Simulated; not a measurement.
# Y on Pt(100): the work function

The potential energy of an electron, averaged over planes parallel to the surface, for a clean slab of Pt(100) and one with Y on its upper face (PBE). Zero is each slab's Fermi level.

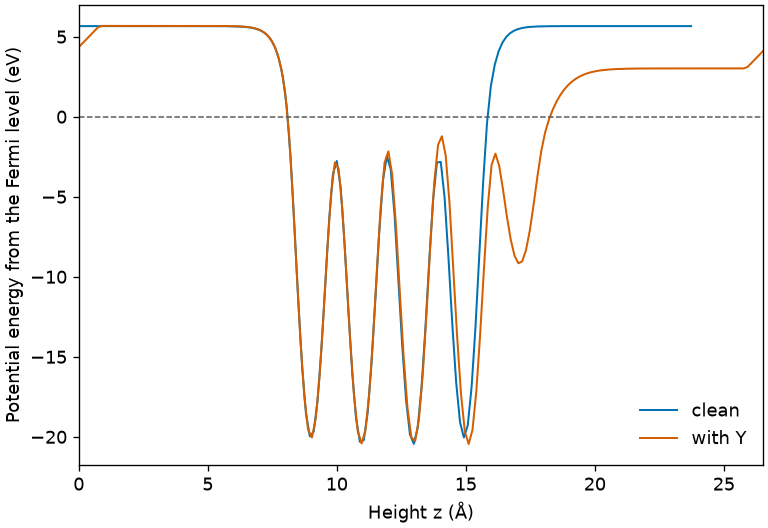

There is one Y atom to 15.4 Å² of surface. Y lowers the work function of the covered face from 5.66 to 3.01 eV; the bare lower face of the same slab stays at 5.67 eV. A drop means that the layer carries a dipole with its positive end outwards, of 0.22 e Å for each adsorbate. The slopes at the cell's edges are the counter-step of the dipole correction.

Values given without a source come from calculations.

Run times and hardware (PBE, cutoff 420 eV), all on 4 threads of Arm Neoverse V1, shared host:

| run | formula | atoms | k-mesh | wall time |
| --- | --- | --- | --- | --- |
| relaxation of atoms | Pt | 4 | 12×12×1 | 24 s |
| relaxation of atoms and DOS | YPt8 | 18 | 6×6×1 | 6.5 min |
